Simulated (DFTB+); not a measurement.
C$_{2}$H$_{3}$In: geometry relaxation (part 2 of 2)

C$_{2}$H$_{3}$In (InH2(CCH)), SMILES [H][In]([H])[C]#C; GFN1-xTB, R-SCC, dispersion built in (DFTB+ 25.1). The geometry comes from this level: GFN2-xTB.

Geometry of the input (Å):
```
In 0.6776  1.1737  0.0028
H  2.3979  1.1768  0.0299
H  -0.1669  2.6732  -0.0427
C  -0.3962  -0.6704  0.0073
C  -0.9924  -1.7189  0.0039
H  -1.5201  -2.6345  -0.0014
```

### What the program printed, continued
```
 iSCC Total electronic   Diff electronic      SCC error
    1   -0.74160839E+01    0.00000000E+00    0.24651440E-01
    2   -0.74161067E+01   -0.28830093E-01    0.14611098E-01
    3   -0.74161147E+01   -0.22884934E-04    0.50427027E-02
    4   -0.74161146E+01   -0.80000305E-05    0.19218066E-02
    5   -0.74161152E+01    0.87615136E-07    0.43854860E-03
    6   -0.74161152E+01   -0.59143388E-06    0.23757592E-03
    7   -0.74161153E+01   -0.73017290E-08    0.18008630E-04
    8   -0.74161153E+01   -0.23193474E-08    0.14195077E-05

Total Energy:                       -7.2713214163 H         -197.8627 eV
Extrapolated to 0K:                 -7.2713214163 H         -197.8627 eV
Total Mermin free energy:           -7.2713214163 H         -197.8627 eV
Force related energy:               -7.2713214163 H         -197.8627 eV

Maximal force component:             0.159829E-01
Averaged force norm:                 0.100881E-01

--------------------------------------------------------------------------------

***  Geometry step: 10

 iSCC Total electronic   Diff electronic      SCC error
    1   -0.74024716E+01    0.00000000E+00    0.10237043E-01
    2   -0.74024728E+01    0.13643698E-01    0.64675871E-02
    3   -0.74024730E+01   -0.12624540E-05    0.24003933E-02
    4   -0.74024731E+01   -0.16791720E-06    0.37918450E-03
    5   -0.74024731E+01   -0.76866126E-07    0.92168812E-04
    6   -0.74024731E+01   -0.11829703E-07    0.29806293E-04
    7   -0.74024731E+01   -0.32771474E-09    0.27951029E-05

Total Energy:                       -7.2710140083 H         -197.8544 eV
Extrapolated to 0K:                 -7.2710140083 H         -197.8544 eV
Total Mermin free energy:           -7.2710140083 H         -197.8544 eV
Force related energy:               -7.2710140083 H         -197.8544 eV

Maximal force component:             0.264832E-01
Averaged force norm:                 0.174086E-01

--------------------------------------------------------------------------------

***  Geometry step: 11

 iSCC Total electronic   Diff electronic      SCC error
    1   -0.74176975E+01    0.00000000E+00    0.88547964E-02
    2   -0.74176997E+01   -0.15224466E-01    0.67316666E-02
    3   -0.74177005E+01   -0.21707196E-05    0.20963322E-02
    4   -0.74177007E+01   -0.81208939E-06    0.49985298E-03
    5   -0.74177007E+01   -0.14826055E-06    0.10721288E-03
    6   -0.74177007E+01   -0.61613302E-07    0.49902493E-04
    7   -0.74177007E+01   -0.81030294E-09    0.70349912E-05

Total Energy:                       -7.2713573049 H         -197.8637 eV
Extrapolated to 0K:                 -7.2713573049 H         -197.8637 eV
Total Mermin free energy:           -7.2713573049 H         -197.8637 eV
Force related energy:               -7.2713573049 H         -197.8637 eV

Maximal force component:             0.145161E-01
Averaged force norm:                 0.950432E-02

--------------------------------------------------------------------------------

***  Geometry step: 12

 iSCC Total electronic   Diff electronic      SCC error
    1   -0.74171352E+01    0.00000000E+00    0.37770233E-03
    2   -0.74171352E+01    0.56553870E-03    0.28273361E-03
    3   -0.74171352E+01   -0.52454645E-08    0.74994943E-04
    4   -0.74171352E+01   -0.21063533E-08    0.16100482E-04
    5   -0.74171352E+01   -0.45176574E-09    0.50114432E-05

Total Energy:                       -7.2713826082 H         -197.8644 eV
Extrapolated to 0K:                 -7.2713826082 H         -197.8644 eV
Total Mermin free energy:           -7.2713826082 H         -197.8644 eV
Force related energy:               -7.2713826082 H         -197.8644 eV

Maximal force component:             0.129121E-01
Averaged force norm:                 0.849014E-02

--------------------------------------------------------------------------------

***  Geometry step: 13

 iSCC Total electronic   Diff electronic      SCC error
    1   -0.74110741E+01    0.00000000E+00    0.35652769E-02
    2   -0.74110745E+01    0.60611212E-02    0.27048952E-02
    3   -0.74110747E+01   -0.42549783E-06    0.85000161E-03
    4   -0.74110747E+01   -0.16656728E-06    0.22450784E-03
    5   -0.74110747E+01   -0.23148173E-07    0.46103866E-04
    6   -0.74110747E+01   -0.11685918E-07    0.69469331E-05

Total Energy:                       -7.2714695006 H         -197.8668 eV
Extrapolated to 0K:                 -7.2714695006 H         -197.8668 eV
Total Mermin free energy:           -7.2714695006 H         -197.8668 eV
Force related energy:               -7.2714695006 H         -197.8668 eV

Maximal force component:             0.426737E-02
Averaged force norm:                 0.283461E-02

--------------------------------------------------------------------------------

***  Geometry step: 14

 iSCC Total electronic   Diff electronic      SCC error
    1   -0.74126356E+01    0.00000000E+00    0.94078695E-03
    2   -0.74126356E+01   -0.15608975E-02    0.67305485E-03
    3   -0.74126356E+01   -0.18716340E-07    0.21415632E-03
    4   -0.74126356E+01   -0.67778538E-08    0.49062822E-04
    5   -0.74126356E+01   -0.99285380E-09    0.10843453E-04
    6   -0.74126356E+01   -0.66088734E-09    0.11910224E-05

Total Energy:                       -7.2714812829 H         -197.8671 eV
Extrapolated to 0K:                 -7.2714812829 H         -197.8671 eV
Total Mermin free energy:           -7.2714812829 H         -197.8671 eV
Force related energy:               -7.2714812829 H         -197.8671 eV

Maximal force component:             0.681554E-04
Averaged force norm:                 0.628383E-04

Geometry converged

--------------------------------------------------------------------------------
--------------------------------------------------------------------------------
Pre-SCC initialisation                 +       0.01 ( 13.5%)       0.01 (  5.8%)
SCC                                    +       0.06 ( 62.3%)       0.21 ( 84.4%)
Post-SCC processing                    +       0.02 ( 23.3%)       0.02 (  9.1%)
--------------------------------------------------------------------------------
Missing                                +       0.00 (  0.9%)       0.00 (  0.8%)
Total                                  =       0.10 (100.0%)       0.24 (100.0%)
--------------------------------------------------------------------------------
```

### Trajectory as extended XYZ (Å, eV, eV/Å), 15 frames, from step=0 to step=14
```
6
Properties=species:S:1:pos:R:3 step=0 energy=-197.84765
In    0.6776    1.1737    0.0028
H     2.3979    1.1768    0.0299
H    -0.1669    2.6732   -0.0427
C    -0.3962   -0.6704    0.0073
C    -0.9924   -1.7189    0.0039
H    -1.5201   -2.6345   -0.0014
6
Properties=species:S:1:pos:R:3 step=1 energy=-197.84066
In    0.6742    1.1676    0.0030
H     2.3998    1.1783    0.0299
H    -0.1666    2.6757   -0.0427
C    -0.3962   -0.6703    0.0073
C    -0.9921   -1.7188    0.0040
H    -1.5190   -2.6325   -0.0014
6
Properties=species:S:1:pos:R:3 step=2 energy=-197.85621
In    0.6861    1.1890    0.0025
H     2.3930    1.1740    0.0300
H    -0.1668    2.6673   -0.0424
C    -0.3972   -0.6726    0.0074
C    -0.9921   -1.7179    0.0038
H    -1.5230   -2.6397   -0.0013
6
Properties=species:S:1:pos:R:3 step=3 energy=-197.85932
In    0.6897    1.1955    0.0023
H     2.3910    1.1723    0.0301
H    -0.1673    2.6646   -0.0423
C    -0.3961   -0.6708    0.0075
C    -0.9935   -1.7202    0.0037
H    -1.5239   -2.6414   -0.0012
6
Properties=species:S:1:pos:R:3 step=4 energy=-197.85958
In    0.6896    1.1952    0.0023
H     2.3914    1.1716    0.0301
H    -0.1680    2.6646   -0.0423
C    -0.3955   -0.6700    0.0075
C    -0.9937   -1.7203    0.0037
H    -1.5237   -2.6412   -0.0012
6
Properties=species:S:1:pos:R:3 step=5 energy=-197.86054
In    0.6904    1.1965    0.0020
H     2.3921    1.1681    0.0303
H    -0.1715    2.6637   -0.0423
C    -0.3941   -0.6683    0.0075
C    -0.9932   -1.7188    0.0036
H    -1.5237   -2.6412   -0.0011
6
Properties=species:S:1:pos:R:3 step=6 energy=-197.86504
In    0.7015    1.2149   -0.0017
H     2.4026    1.1226    0.0329
H    -0.2173    2.6511   -0.0413
C    -0.3812   -0.6547    0.0074
C    -0.9899   -1.7047    0.0019
H    -1.5157   -2.6292    0.0008
6
Properties=species:S:1:pos:R:3 step=7 energy=-197.78885
In    0.6962    1.2072   -0.0005
H     2.3950    1.1367    0.0320
H    -0.2007    2.6504   -0.0415
C    -0.3730   -0.6366    0.0071
C    -0.9950   -1.7176    0.0026
H    -1.5227   -2.6401    0.0002
6
Properties=species:S:1:pos:R:3 step=8 energy=-197.78073
In    0.6965    1.2072   -0.0005
H     2.3959    1.1370    0.0320
H    -0.2009    2.6517   -0.0415
C    -0.3724   -0.6358    0.0072
C    -0.9957   -1.7183    0.0025
H    -1.5235   -2.6419    0.0002
6
Properties=species:S:1:pos:R:3 step=9 energy=-197.86274
In    0.7015    1.2154   -0.0022
H     2.4046    1.1150    0.0333
H    -0.2248    2.6488   -0.0411
C    -0.3830   -0.6591    0.0073
C    -0.9863   -1.6977    0.0018
H    -1.5121   -2.6225    0.0010
6
Properties=species:S:1:pos:R:3 step=10 energy=-197.85437
In    0.7019    1.2165   -0.0009
H     2.4001    1.1276    0.0324
H    -0.2111    2.6509   -0.0415
C    -0.3794   -0.6513    0.0076
C    -0.9924   -1.7106    0.0023
H    -1.5190   -2.6332    0.0001
6
Properties=species:S:1:pos:R:3 step=11 energy=-197.86371
In    0.6966    1.2072   -0.0026
H     2.3959    1.1194    0.0333
H    -0.2171    2.6426   -0.0405
C    -0.3841   -0.6547    0.0054
C    -0.9831   -1.6953    0.0019
H    -1.5082   -2.6191    0.0025
6
Properties=species:S:1:pos:R:3 step=12 energy=-197.86440
In    0.6968    1.2076   -0.0025
H     2.3961    1.1200    0.0332
H    -0.2166    2.6431   -0.0406
C    -0.3840   -0.6549    0.0055
C    -0.9835   -1.6962    0.0019
H    -1.5088   -2.6198    0.0024
6
Properties=species:S:1:pos:R:3 step=13 energy=-197.86676
In    0.6992    1.2115   -0.0005
H     2.3977    1.1211    0.0327
H    -0.2165    2.6448   -0.0413
C    -0.3809   -0.6525    0.0060
C    -0.9852   -1.7018    0.0022
H    -1.5144   -2.6231    0.0009
6
Properties=species:S:1:pos:R:3 step=14 energy=-197.86709
In    0.6988    1.2105   -0.0004
H     2.3974    1.1205    0.0328
H    -0.2171    2.6437   -0.0412
C    -0.3813   -0.6530    0.0053
C    -0.9839   -1.7005    0.0025
H    -1.5139   -2.6214    0.0010
```

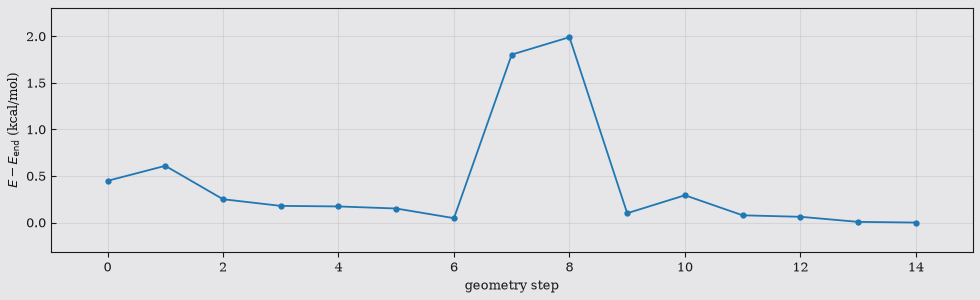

*Progress of the relaxation, step by step (steps are counted from 0).*

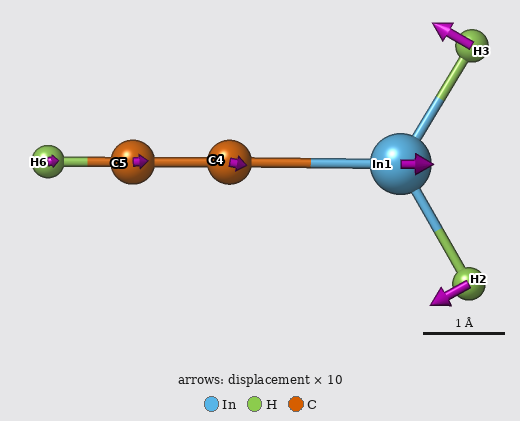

*The starting structure with the displacements as pink arrows, magnified 10 times (ball-and-stick view, seen at a tilt). The two geometries are laid on each other by the best rigid fit.*

The atom that moves furthest after the best rigid fit is H3 (0.058 Å). Largest moves by element: H 0.058 Å, In 0.043 Å, C 0.023 Å. Among the contacts that change: In1–C4 2.134 → 2.154 Å, In1–H2 1.721 → 1.701 Å, C5–H6 1.057 → 1.063 Å. Among the angles that change: H2–In1–H3 119.3° → 125.6°, H2–In1–C4 120.3° → 117.1°. Over 14 geometry steps the energy falls by 0.45 kcal/mol. (Atoms are counted from 1 in the order of the input.)

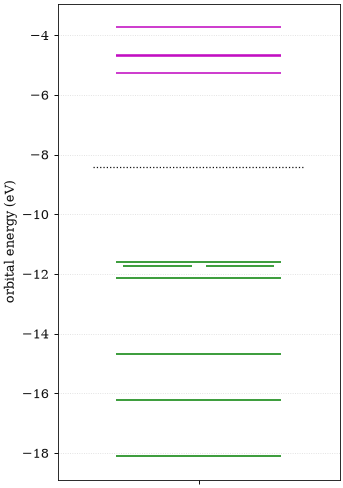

*Orbital energies near the frontier; the dotted line parts filled from empty levels, and levels within 0.02 eV of each other stand side by side.*

Highest filled −11.59 eV, lowest empty −5.25 eV, 6.34 eV apart.

### Summary

| quantity | value |
| --- | --- |
| outcome | converged |
| Mermin free energy | −7.271481 hartree |
| basis functions | 23 |
| largest force | 0.005 eV/Å |
| HOMO | −11.59 eV |
| LUMO | −5.25 eV |
| dipole moment | 1.36 D |
| hardware | 1 thread of Intel Xeon (Sapphire Rapids), 192 GiB of memory available, shared host |
| peak memory | 0.072 GiB |

Settings noted for this run: optimiser.

Timing: the DFTB+ run behind this (6 atoms in its input) took 0.28 s on one thread of Intel Xeon Platinum 8488C (Sapphire Rapids). Command: `dftb+ > output.log`. The machine was shared, so the time is rough.
